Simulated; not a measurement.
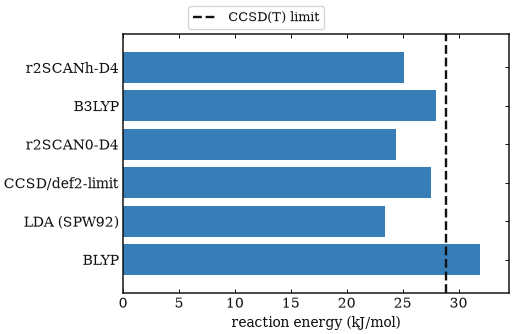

Electronic reaction energy of SiSbNH₅OCl (N[Si](O)(Cl)[SbH2]) + C₂H₆ (CC) → C₂H₈ClNOSi (CC[Si](N)(O)Cl) + SbH₃ ([SbH3]) (SMILES in brackets) at several levels (functionals in def2-TZVPP unless a basis is named), isolated molecules at PBE0-D4 triple-zeta geometries, minima by their frequencies, no zero-point or thermal terms. The line is frozen-core CCSD(T) at the basis limit (MP2 extrapolated from triple and quadruple zeta, plus CCSD(T) less MP2 in a smaller set). No dispersion term is added to B3LYP and BLYP. Core potentials past Kr. The limit lies 8.4 kJ/mol from CCSD(T)/def2-TZVPP, so the line itself is uncertain by a part of that.

### What do zero-point energy and temperature add?

Zero-point change −10.1 kJ/mol; at 298.15 K and 1 bar the CCSD(T) limit plus thermal terms gives an enthalpy of reaction of 18.8 and a free energy of 19.2 kJ/mol (harmonic PBE0-D4 modes, ideal gas).

### Give the values.

```tsv
level	kJ/mol	less CCSD(T) limit
r2SCANh-D4	25.1	−3.8
B3LYP	28.0	−0.9
r2SCAN0-D4	24.4	−4.4
CCSD/def2-limit	27.6	−1.3
LDA (SPW92)	23.4	−5.4
BLYP	31.9	3.1
CCSD(T) limit	28.9	0.0
```

Note: outer-core shells are correlated without core-valence functions, which makes the correlated values less sure; spin-orbit coupling is left out, and with Sb it can shift these values; one conformer of each flexible molecule.
